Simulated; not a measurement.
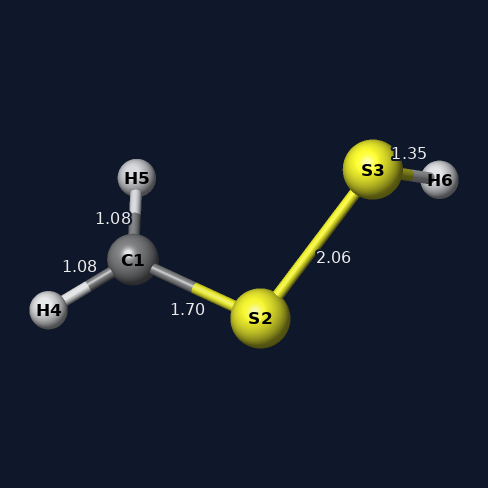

The numbers beside the sticks are distances in Å. Sticks don't show bond order. The species is neutral and a spin doublet. The geometry was computed by an optimisation with PBE0-D4/def2-TZVP. No frequency run is at hand to confirm it as a minimum.

Which of the marked bonds are single, double, triple or aromatic?

C1–S2 single; C1–H4 single; C1–H5 single; S2–S3 single; S3–H6 single. This is one Lewis structure.

Write the SMILES.

[CH2]SS

The PBE0-D4/def2-TZVP relaxation behind this (6 atoms in its input) needed 36 s (wall time) on 2 threads of Arm Neoverse V1. The host was shared, so the time is rough. The program was a development build.
